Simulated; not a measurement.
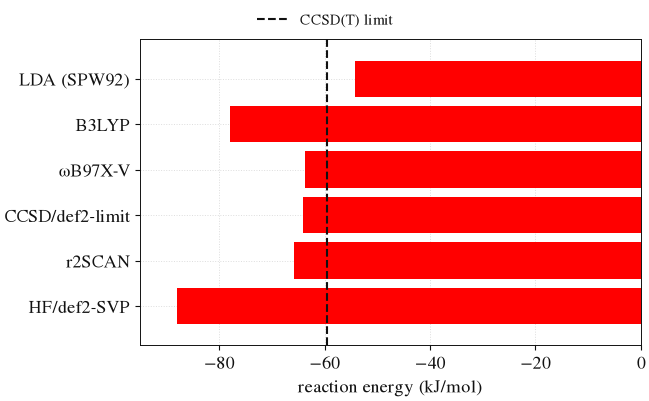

Electronic reaction energy of C₃H₁₀InN (CC[N](C)[InH2]) + H₂ ([H][H]) → C₂H₈InN (C[N](C)[InH2]) + CH₄ (C) (SMILES in brackets) at several levels (functionals in def2-TZVPP unless a basis is named), isolated molecules at PBE0-D4 triple-zeta geometries, minima by their frequencies, no zero-point or thermal terms. The line is frozen-core CCSD(T) at the basis limit (MP2 extrapolated from triple and quadruple zeta, plus CCSD(T) less MP2 in a smaller set). No dispersion term is added to B3LYP and r2SCAN. The distance of HF/def2-SVP to the limit includes basis error. Core potentials past Kr.

**What range do the values span, the line included?**

From −88.0 kJ/mol (HF/def2-SVP) to −54.3 kJ/mol (LDA (SPW92)).

**What do zero-point energy and temperature add?**

Zero-point change 16.0 kJ/mol; at 298.15 K and 1 bar the CCSD(T) limit plus thermal terms gives an enthalpy of reaction of −45.4 and a free energy of −52.2 kJ/mol (harmonic PBE0-D4 modes, ideal gas).

Caveats: outer-core shells are correlated without core-valence functions, which makes the correlated values less sure; spin-orbit coupling is left out, and with In it can shift these values; one conformer of each flexible molecule.
